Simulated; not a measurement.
# CH2NO (SMILES C=N[O]): levels of theory compared

Wanted: a comparison of 6 runs (U-r2SCAN/STO-3G, U-wB97X/STO-3G, UHSE06/STO-3G, UBCCD(T)/STO-3G, UCCSDTQ/STO-3G, UCCSD(T)/STO-3G) of CH2NO. 

The results are computed with an electronic-structure code.

58 further runs of the same task are left out: 58 set aside as unsound or not needed.

## (1) The structure to begin with

CH2NO: 5 atoms, total charge 0, spin state doublet. SMILES: `C=N[O]`. The H5–C1 distance was set to 2.690 Å, away from the relaxed value. At this shape a bond of the SMILES string is far longer than usual.

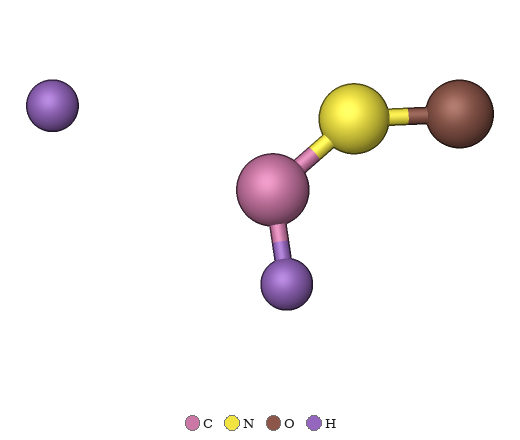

The structure, seen from a chosen angle (carbon pink, nitrogen yellow, oxygen brown, hydrogen purple).

## (2) The energy at U-r2SCAN/STO-3G (run 1)

Contents of job.yaml:

```yaml
crystal:
  periodic: [false, false, false]
  atoms:
    - {symbol: C, position_ang: [0.056386, -1.246157, -0.407584]}
    - {symbol: N, position_ang: [1.068706, -1.688987, 0.175076]}
    - {symbol: O, position_ang: [1.736576, -2.693877, 0.298186]}
    - {symbol: H, position_ang: [-0.556554, -1.846867, -1.076414]}
    - {symbol: H, position_ang: [-0.638170, 1.319140, 0.009570]}
basis:
  gaussian: {orbitals: STO-3G}
magnetization: {spin_polarized: true, initial_magnetization: 1}
hamiltonian: {xc: r2scan}
accuracy: high
```

The run is started by

```bash
$ dft run job.yaml --threads 1 --pin off --max-ram 2610MiB --events-out events.jsonl --progress --plain --runs-dir runs
```

Output:

```text
Warning: RAYON_NUM_THREADS=1 ignored (pool sized by the plan → 1); use --threads N
Functional definition: r2SCAN
  name "r2SCAN"
  parameter k0 = 0.174
  parameter k1 = 0.065
  parameter a1 = 4.9479
  exchange = r2scan_x(k0 = k0, k1 = k1, a1 = a1)
  correlation = r2scan_c
293 factors; integrals over basis functions are off by at most 3.7e-9 eV
mean field evaluation 1: about -4529.0288 eV, gradient 2.2e1 eV
mean field evaluation 2: about -4497.4401 eV, gradient 5.5e1 eV
mean field evaluation 4: about -4524.3130 eV, gradient 1.3e1 eV
mean field evaluation 8: about -4535.2384 eV, gradient 3.1e-1 eV
mean field evaluation 16: about -4535.1675 eV, gradient 2.9e-8 eV
mean field evaluation 32: about -4535.1675 eV, gradient 1.2e-4 eV
mean field evaluation 64: about -4530.9792 eV, gradient 1.1e1 eV
mean field -4535.16747090 eV, -166.6643305086 hartree, gradient 2.9e-8 eV, S^2 1.335863; 3 other end points of the search recorded, 0 dependent functions left out
reference -4535.16747167 eV, -166.6643305370 hartree; 12, 11 occupied and 5, 6 virtual orbitals, 293 factors
Total energy: -4535.16747167 eV, -166.6643305370 hartree
```

Run time: 9 s. Hardware: 1 thread of Arm Neoverse V2, shared host; peak memory 0.2 GiB.

## (3) A single-point energy at U-wB97X/STO-3G (run 2)

Contents of run.yaml:

```yaml
crystal:
  periodic: [false, false, false]
  atoms:
    - {symbol: C, position_ang: [0.056386, -1.246157, -0.407584]}
    - {symbol: "N", position_ang: [1.068706, -1.688987, 0.175076]}
    - {symbol: O, position_ang: [1.736576, -2.693877, 0.298186]}
    - {symbol: H, position_ang: [-0.556554, -1.846867, -1.076414]}
    - {symbol: H, position_ang: [-0.638170, 1.319140, 0.009570]}
basis:
  gaussian: {orbitals: STO-3G}
total_charge: 0
magnetization: {spin_polarized: true, initial_magnetization: 1}
hamiltonian: {xc: {name: wB97X}}
accuracy: high
```

The run is started by

```bash
$ dft run run.yaml --threads 1 --pin off --max-ram 2610MiB --events-out events.jsonl --progress --plain --runs-dir runs
```

Output, shortened:

```text
Warning: RAYON_NUM_THREADS=1 ignored (pool sized by the plan → 1); use --threads N
Functional definition: wB97X
  name "wB97X"
[...]
      + exact_x_lr(omega)
[...]
      + integral(e_c_pw_opposite_spin*poly(b97_u_opposite, 1, cos1, cos2, cos3, cos4))
293 factors; integrals over basis functions are off by at most 3.7e-9 eV
135 factors; integrals over basis functions are off by at most 6.7e-10 eV
[...]
mean field -4535.74565207 eV, -166.6855782748 hartree, gradient 1.9e-8 eV, S^2 1.520481; 4 other end points of the search recorded, 0 dependent functions left out
reference -4535.74565141 eV, -166.6855782504 hartree; 12, 11 occupied and 5, 6 virtual orbitals, 293 factors
Total energy: -4535.74565141 eV, -166.6855782504 hartree
```

Wall time 21 s (1 thread of Arm Neoverse V2, shared host); peak memory 0.35 GiB.

Runs 3 to 5 aren't shown in full; the table further down has their settings and results.

## (4) The energy at UCCSD(T)/STO-3G (run 6)

run.yaml: that of step 3 with these lines changed.

```diff
@@ -10,5 +10,5 @@
   gaussian: {orbitals: STO-3G}
-total_charge: 0
 magnetization: {spin_polarized: true, initial_magnetization: 1}
-hamiltonian: {xc: {name: wB97X}}
+correlation: {method: ccsd_t, frozen_orbitals: {C: 1, H: 0, "N": 1, O: 1}}
 accuracy: high
+scf: {omitted_lower_state_checks: [cluster_reference, increment]}
```

The run is started by

```bash
$ dft run run.yaml --threads 1 --pin off --max-ram 2610MiB --events-out events.jsonl --progress --plain --runs-dir runs
```

Output:

```text
Warning: RAYON_NUM_THREADS=1 ignored (pool sized by the plan → 1); use --threads N
[... 16 lines left out ...]
3 core orbitals not correlated: weight in the atoms' cores, before any rotation towards them, 1.000 or more for the frozen orbitals, at most 0.000 for the correlated occupied ones
[... 55 lines left out ...]
Total energy: -4518.31297293 eV, -166.0449391325 hartree
Checks for a lower state left out: cluster_reference, increment
```

Run time: 0.4 s. Hardware: 1 thread of Arm Neoverse V2, shared host.

## (5) All runs side by side

```csv
run,level,frozen core orbitals,energy (Eh),⟨S²⟩,wall time
1,U-r2SCAN/STO-3G,–,-166.664331,1.336,9 s
2,U-wB97X/STO-3G,–,-166.685578,1.520,21 s
3,UHSE06/STO-3G,–,-166.546652,1.425,5.4 s
4,UBCCD(T)/STO-3G,3,-166.047533,2.064,0.5 s
5,UCCSDTQ/STO-3G,3,-166.054906,2.064,2.2 min
6,UCCSD(T)/STO-3G,3,-166.044939,2.064,0.4 s
```

## (6) Summary of results

```
                                          quantity          value
                               run 6: total energy  -166.04494 Eh
run 6: correlation energy (3 core orbitals frozen)     -177.7 mEh
                             run 6: (T) correction      -7.03 mEh
          run 6: ⟨S²⟩ of the reference determinant          2.064
                              run 6: T1 diagnostic          0.071
```

**Reading.** Totals of different functionals can't be ranked against each other. In runs 1, 2, 3, 4, 5, 6 the basis is minimal, so the values are rough. Spin contamination of the reference: run 4 ⟨S²⟩ = 2.06, run 5 ⟨S²⟩ = 2.06, run 6 ⟨S²⟩ = 2.06, run 2 ⟨S²⟩ = 1.52, run 3 ⟨S²⟩ = 1.42, run 1 ⟨S²⟩ = 1.34. Where it is this large, the reference is a mixture of spin states, and values that rest on it are in doubt. All runs together took 2.8 min, the longest 2.2 min.
